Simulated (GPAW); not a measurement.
## Geometry relaxation of CBF₂N (part 1 of 4)

The run: geometry relaxation of CBF₂N. Method and program: BLYP/dzp, RKS, dispersion D3(0), scalar-relativistic datasets, in an applied electric field (GPAW 26.7.0).

The atoms were displaced at random from an optimised geometry. Figures and captions count atoms from 1; the log counts them from 0 in places.

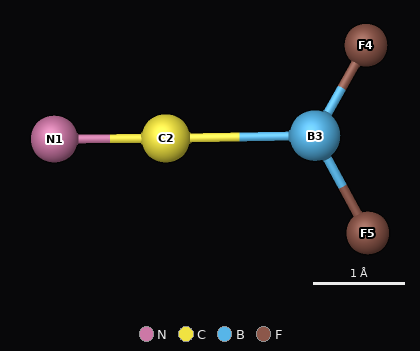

*The structure as given in the input (ball-and-stick view, seen at a tilt; atoms are numbered from 1 in the order of the input).*

Bond lengths as drawn: B–C 1.65 Å, B–F 1.17 to 1.24 Å and C–N 1.23 Å.

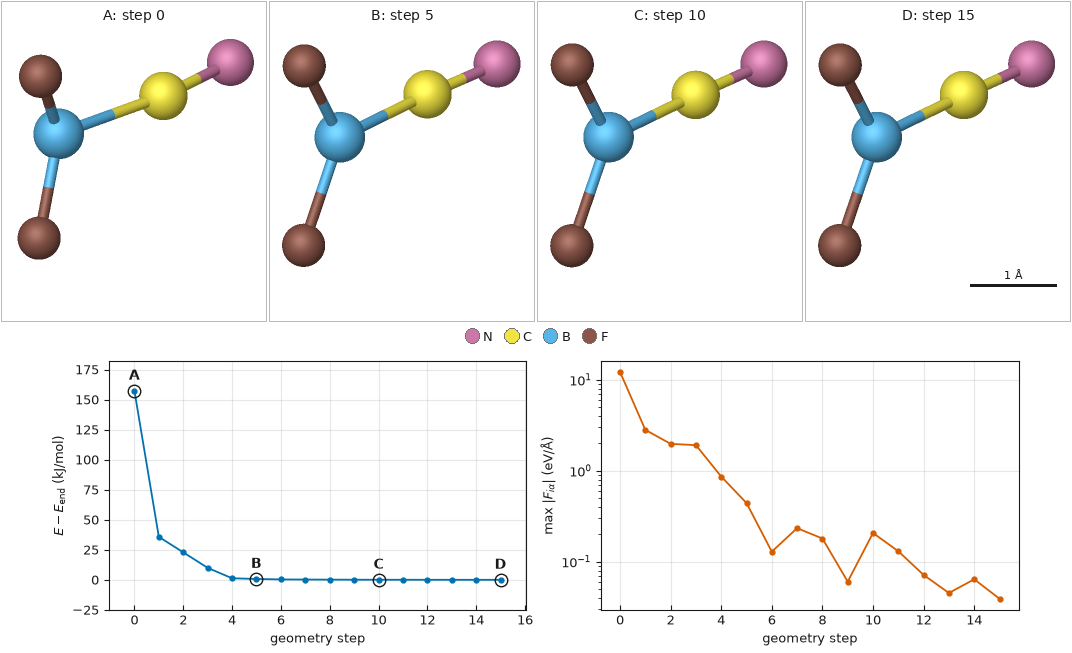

*Frames of the relaxation (ball-and-stick view, seen at an oblique angle) above the curves, on which the letters mark them (steps are counted from 0).*

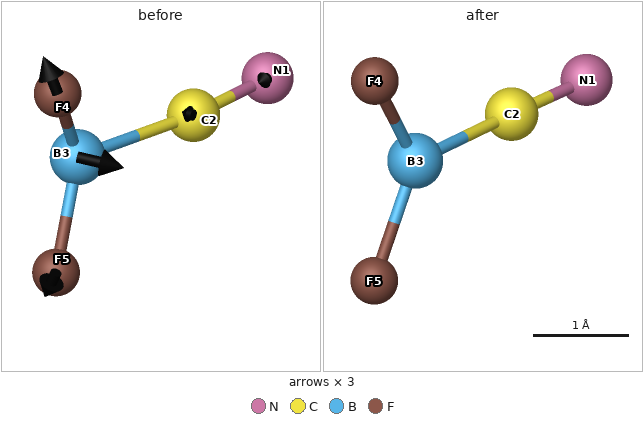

*Before (left) and after (right) the relaxation, at one scale (ball-and-stick view, seen at an oblique angle). The black arrows give the displacements, magnified 3 times.*

The energy falls by 157.3 kJ/mol in 15 geometry steps. Largest force component: 12 eV/Å at the start, 0.039 eV/Å at the end. B3 moves most after the best rigid fit: 0.17 Å. Largest moves by element: B 0.17 Å, F 0.15 Å, N 0.05 Å, C 0.05 Å. Distances before and after: B3–F4 1.169 → 1.333 Å, B3–F5 1.238 → 1.334 Å, C2–B3 1.651 → 1.561 Å, N1–C2 1.231 → 1.182 Å. Among the angles that change: N1–C2–B3 171.7° → 178.7°, C2–B3–F5 116.0° → 119.6°. (Atoms are counted from 1 in the order of the input.)

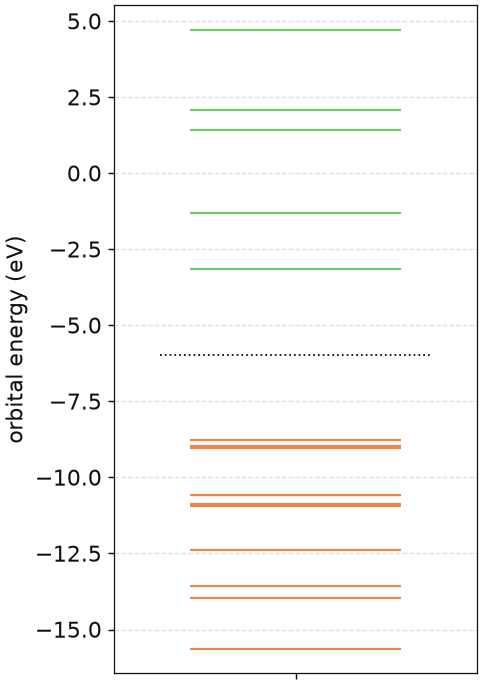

*Orbital energies near the frontier; the dotted line parts filled from empty levels, and levels within 0.02 eV of each other stand side by side.*

Highest filled −8.76 eV, lowest empty −3.16 eV, 5.60 eV apart.

The input and output of the run follow.

**The input (calc.py)**
```python
import numpy as np
from ase import Atoms
from ase.calculators.mixing import SumCalculator
from ase.io import write
from ase.optimize.sciopt import SciPyFminCG
from ase.units import Bohr
from dftd3.ase import DFTD3
from gpaw import GPAW, setup_paths
from gpaw.atom.configurations import parameters
from gpaw.atom.generator import Generator
from gpaw.external import ConstantElectricField
from gpaw.utilities.adjust_cell import adjust_cell

positions_bohr = np.array(
              [[ -1.515196,   3.553978,   1.516726],
               [ -0.705155,   1.581686,   0.588043],
               [  0.291691,  -1.250779,  -0.259450],
               [  2.468772,  -1.624853,  -0.313969],
               [ -1.078899,  -2.412772,  -1.756718]])
system = Atoms('NCBFF', positions=positions_bohr * Bohr)
adjust_cell(system, 4.0, h=0.13)

for symbol in ['B', 'C', 'F', 'N']:
    Generator(symbol, xcname='BLYP', scalarrel=True, nofiles=True, txt=None).run(**parameters[symbol])
setup_paths.insert(0, '.')

dft = GPAW(mode='lcao',
           maxiter=60,
           external=ConstantElectricField(0.05, [1, 0, 0]),
           h=0.13,
           symmetry='off',
           poissonsolver={'name': 'fast'},
           xc='BLYP',
           basis='dzp',
           txt='-')
system.calc = SumCalculator([DFTD3(method='BLYP', damping='d3zero'), dft])

opt = SciPyFminCG(system, trajectory='mol.traj')
converged = opt.run(fmax=0.05, steps=100)
print('Converged:', converged)
print(f'Final energy: {system.get_potential_energy():.5f} eV')
print(f'r(B2-C1)                {system.get_distance(2, 1):.4f} Ang')
print(f'r(F3-B2): {system.get_distance(3, 2):.4f} Ang')
write('relaxed.xyz', system)
```

Launched with:
```bash
python3 calc.py
```

**What the program printed**
```
___ ___ ___ _ _ _
 |   |   |_  | | | |
 | | | | | . | | | |
 |__ |  _|___|_____|  26.7.0
 |___|_|

units:  Angstrom and eV
cores:  1
OpenMP: False

Versions:
  Python: 3.12.14
  ASE:    3.29.0
  Numpy:  2.5.5
  Scipy:  1.18.1
  Libxc:  7.0.0

        _gpaw.cpython-312-aarch64-linux-gnu.so

Input parameters:
  basis: dzp
  external: {direction: [np.float64(1.0), np.float64(0.0), np.float64(0.0)],
             name: ConstantElectricField,
             strength: 0.05}
  h: 0.13
  maxiter: 60
  mode: lcao
  poissonsolver: {name: fast}
  symmetry: off
  xc: BLYP

System changes: positions, numbers, cell, pbc, initial_charges, initial_magmoms

Initialize ...

species:
  N:
    name:    Nitrogen
    Z:       7.0
    valence: 5
    core:    2
    charge:  0.0  # [|e|]
    file:    N.BLYP
    compensation charges:
      type: gauss
      rc: 0.18  # [Å]
      lmax: 2
    cutoffs:
      filter: 1.11  # [Å]
      core: 0.96  # [Å]
    projectors
    | kind |    occ | energy [eV] | rcut [Å] |
    |------|--------|-------------|----------|
    |   2s |  2.000 |     -18.447 |    0.603 |
    |   2p |  3.000 |      -7.063 |    0.529 |
    |    s |        |       8.764 |    0.603 |
    |    p |        |      20.148 |    0.529 |
    |    d |        |       0.000 |    0.577 |

    LCAO basis set for N:
      Name: dzp
      File: N.dzp.basis.gz
      Number of radial functions: 5
      Number of spherical harmonics: 13
        l=0, rc=4.8594 Bohr: 2s-sz confined orbital
        l=1, rc=6.0625 Bohr: 2p-sz confined orbital
        l=0, rc=2.6094 Bohr: 2s-dz split-valence wave
        l=1, rc=3.2656 Bohr: 2p-dz split-valence wave
        l=2, rc=6.0625 Bohr: d-type Gaussian polarization
      Number of RI-basis functions 0

  C:
    name:    Carbon
    Z:       6.0
    valence: 4
    core:    2
    charge:  0.0  # [|e|]
    file:    C.BLYP
    compensation charges:
      type: gauss
      rc: 0.20  # [Å]
      lmax: 2
    cutoffs:
      filter: 1.14  # [Å]
      core: 1.14  # [Å]
    projectors
    | kind |    occ | energy [eV] | rcut [Å] |
    |------|--------|-------------|----------|
    |   2s |  2.000 |     -13.611 |    0.635 |
    |   2p |  2.000 |      -5.237 |    0.635 |
    |    s |        |      13.600 |    0.635 |
    |    p |        |      21.974 |    0.635 |
    |    d |        |       0.000 |    0.635 |

    LCAO basis set for C:
      Name: dzp
      File: C.dzp.basis.gz
      Number of radial functions: 5
      Number of spherical harmonics: 13
        l=0, rc=5.5469 Bohr: 2s-sz confined orbital
        l=1, rc=6.6719 Bohr: 2p-sz confined orbital
        l=0, rc=3.0312 Bohr: 2s-dz split-valence wave
        l=1, rc=3.7500 Bohr: 2p-dz split-valence wave
        l=2, rc=6.6719 Bohr: d-type Gaussian polarization
      Number of RI-basis functions 0

  B:
    name:    Boron
    Z:       5.0
    valence: 3
    core:    2
    charge:  0.0  # [|e|]
    file:    B.BLYP
    compensation charges:
      type: gauss
      rc: 0.20  # [Å]
      lmax: 2
    cutoffs:
      filter: 1.14  # [Å]
      core: 1.38  # [Å]
    projectors
    | kind |    occ | energy [eV] | rcut [Å] |
    |------|--------|-------------|----------|
    |   2s |  2.000 |      -9.302 |    0.635 |
    |   2p |  1.000 |      -3.537 |    0.635 |
    |    s |        |      17.909 |    0.635 |
    |    p |        |      23.675 |    0.635 |
    |    d |        |       0.000 |    0.635 |

    LCAO basis set for B:
      Name: dzp
      File: B.dzp.basis.gz
      Number of radial functions: 5
      Number of spherical harmonics: 13
        l=0, rc=6.6719 Bohr: 2s-sz confined orbital
        l=1, rc=8.2188 Bohr: 2p-sz confined orbital
        l=0, rc=3.7500 Bohr: 2s-dz split-valence wave
        l=1, rc=4.6094 Bohr: 2p-dz split-valence wave
        l=2, rc=8.2188 Bohr: d-type Gaussian polarization
      Number of RI-basis functions 0

  F:
    name:    Fluorine
    Z:       9.0
    valence: 7
    core:    2
    charge:  0.0  # [|e|]
    file:    F.BLYP
    compensation charges:
      type: gauss
      rc: 0.20  # [Å]
      lmax: 2
    cutoffs:
      filter: 1.14  # [Å]
      core: 0.74  # [Å]
    projectors
    | kind |    occ | energy [eV] | rcut [Å] |
    |------|--------|-------------|----------|
    |   2s |  2.000 |     -29.774 |    0.635 |
    |   2p |  5.000 |     -11.120 |    0.635 |
    |    s |        |      -2.562 |    0.635 |
    |    p |        |      16.091 |    0.635 |
    |    d |        |       0.000 |    0.635 |

    LCAO basis set for F:
      Name: dzp
      File: F.dzp.basis.gz
      Number of radial functions: 5
      Number of spherical harmonics: 13
        l=0, rc=3.8594 Bohr: 2s-sz confined orbital
        l=1, rc=4.8750 Bohr: 2p-sz confined orbital
        l=0, rc=2.0156 Bohr: 2s-dz split-valence wave
        l=1, rc=2.6094 Bohr: 2p-dz split-valence wave
        l=2, rc=4.8750 Bohr: d-type Gaussian polarization
      Number of RI-basis functions 0

Reference energy: -8616.386379  # eV

Spin-paired calculation

Convergence criteria:
 Maximum [total energy] change in last 3 cyles: 0.0005 eV / valence electron
 Maximum integral of absolute [dens]ity change: 0.0001 electrons / valence electron
 Maximum integral of absolute [eigenst]ate change: 4e-08 eV^2 / valence electron
 Maximum number of scf [iter]ations: 60
 (Square brackets indicate name in SCF output, whereas a 'c' in
 the SCF output indicates the quantity has converged.)

Symmetries present (total): 1

  ( 1  0  0)
  ( 0  1  0)
  ( 0  0  1)

1 k-point (Gamma)
1 k-point in the irreducible part of the Brillouin zone
       k-points in crystal coordinates                weights
   0:     0.00000000    0.00000000    0.00000000          1/1

Wave functions: LCAO
  Diagonalizer: Serial LAPACK
  Atomic Correction: dense with blas
  Data-type: float

Occupation numbers: # Zero width

Eigensolver
   LCAO using direct dense diagonalizer

Densities:
  Coarse grid: 80*88*76 grid
  Fine grid: 160*176*152 grid
  Total Charge: 0.000000

Density mixing:
  Method: separate
  Backend: msr1
  Linear mixing parameter: 0.05
  old densities: 10
  Width of damping distribution: 1.1
  Damping of long wavelength oscillations: 1  # (no daming)

Hamiltonian:
  XC and Coulomb potentials evaluated on a 160*176*152 grid
  Using the BLYP Exchange-Correlation functional
  External potential:
    Constant electric field: (0.050, 0.000, 0.000) V/Ang
  Interpolation: tri-quintic (5. degree polynomial)
  Poisson solver: FastPoissonSolver using
    Stencil: 6*3+1=19 point O(h^6) finite-difference Laplacian
    FFT axes: []
    FST axes: [np.int64(2), np.int64(0), np.int64(1)]

XC parameters: BLYP with 2 nearest neighbor stencil

Memory estimate:
  Process memory now: 580.41 MiB
  Calculator: 287.88 MiB
    Density: 193.19 MiB
      Arrays: 104.03 MiB
      Localized functions: 10.51 MiB
      Mixer: 78.66 MiB
    Hamiltonian: 68.89 MiB
      Arrays: 68.04 MiB
      XC: 0.00 MiB
      Poisson: 0.00 MiB
      vbar: 0.85 MiB
    Wavefunctions: 25.79 MiB
      C [qnM]: 0.01 MiB
      S, T [2 x qmm]: 0.06 MiB
      P [aqMi]: 0.00 MiB
      BasisFunctions: 25.71 MiB
      Eigensolver: 0.00 MiB

Total number of cores used: 1

Number of atoms: 5
Number of atomic orbitals: 65
Number of bands in calculation: 20
Number of valence electrons: 26
Bands to converge: occupied

... initialized

Initializing position-dependent things.

Density initialized from atomic densities
        .-------------------------.
       /|                         |
      / |                         |
     /  |                         |
    /   |                         |
   /    |                         |
  /     |                         |
 *      |       N                 |
 |      |                         |
 |      |       C                 |
 |      |        B F              |
 |      |                         |
 |      .-----F-------------------.
 |     /                         /
 |    /                         /
 |   /                         /
 |  /                         /
 | /                         /
 |/                         /
 *-------------------------*

Atomic positions and initial magnetic moments

Positions:
   0 N      4.145887    7.298734    5.806116    ( 0.0000,  0.0000,  0.0000)
   1 C      4.574543    6.255042    5.314678    ( 0.0000,  0.0000,  0.0000)
   2 B      5.102051    4.756166    4.866204    ( 0.0000,  0.0000,  0.0000)
   3 F      6.254113    4.558215    4.837354    ( 0.0000,  0.0000,  0.0000)
   4 F      4.376766    4.141266    4.073884    ( 0.0000,  0.0000,  0.0000)

Unit cell:
           periodic     x           y           z      points  spacing
  1. axis:    no    10.400000    0.000000    0.000000    80     0.1300
  2. axis:    no     0.000000   11.440000    0.000000    88     0.1300
  3. axis:    no     0.000000    0.000000    9.880000    76     0.1300

  Lengths:  10.400000  11.440000   9.880000
  Angles:   90.000000  90.000000  90.000000

Effective grid spacing dv^(1/3) = 0.1300

iter:   1 00:00:05   -30.425791        c
iter:   2 00:00:07   -30.153905        c -1.05
iter:   3 00:00:08   -29.366685        c -1.10
iter:   4 00:00:10   -29.320499        c -1.46
iter:   5 00:00:12   -29.302318        c -1.96
iter:   6 00:00:13   -29.301261        c -2.56
iter:   7 00:00:15   -29.301099c       c -2.93
iter:   8 00:00:17   -29.301081c       c -3.34
iter:   9 00:00:18   -29.301078c       c -3.93
iter:  10 00:00:20   -29.301078c       c -4.57c

Converged after 10 iterations.

Dipole moment: (0.237467, -0.564329, -0.087240) |e|*Ang

Energy contributions relative to reference atoms: (reference = -8616.386379)

Kinetic:        +40.959197
Potential:      -39.475238
External:        -0.011873
XC:             -30.877130
Entropy (-ST):   +0.000000
Local:           +0.103967
SIC:             +0.000000
--------------------------
Free energy:    -29.301078
Extrapolated:   -29.301078

 Band  Eigenvalues  Occupancy
    0    -33.30846    2.00000
    1    -31.81004    2.00000
    2    -21.88458    2.00000
    3    -15.54828    2.00000
    4    -14.74380    2.00000
    5    -14.37523    2.00000
    6    -13.69412    2.00000
    7    -11.50733    2.00000
    8    -11.15139    2.00000
    9    -10.82237    2.00000
   10     -8.59532    2.00000
   11     -8.13430    2.00000
   12     -8.03385    2.00000
   13     -2.73388    0.00000
   14     -1.05884    0.00000
   15      0.63996    0.00000
   16      3.29314    0.00000
   17      5.14328    0.00000
   18      5.25575    0.00000
   19      5.59583    0.00000

Fermi level: -5.38387

Gap: 5.300 eV
Transition (v -> c):
  (s=0, k=0, n=12, [0.00, 0.00, 0.00]) -> (s=0, k=0, n=13, [0.00, 0.00, 0.00])
No difference between direct/indirect transitions

Forces in eV/Ang:
  0 N     1.55305   -3.62935   -1.88712
  1 C    -1.45298    2.31348    2.46533
  2 B    -7.59904    7.12569    1.44197
  3 F    12.22862   -2.24703    1.17375
  4 F    -4.70145   -3.57224   -3.18046

             Step     Time          Energy          fmax
SciPyFminCG:    0 00:00:20      -29.346735       12.512763
System changes: positions

Initializing position-dependent things.

Density initialized from wave functions
        .-------------------------.
       /|                         |
      / |                         |
     /  |                         |
    /   |                         |
   /    |                         |
  /     |                         |
 *      |                         |
 |      |       N                 |
 |      |       C                 |
 |      |       B   F             |
 |      |                         |
 |      .-----F-------------------.
 |     /                         /
 |    /                         /
 |   /                         /
 |  /                         /
 | /                         /
 |/                         /
 *-------------------------*

Atomic positions and initial magnetic moments
```

The GPAW run behind this (5 atoms in its input) took 4.5 min on one thread of Arm Neoverse V1. The host was shared with other jobs.
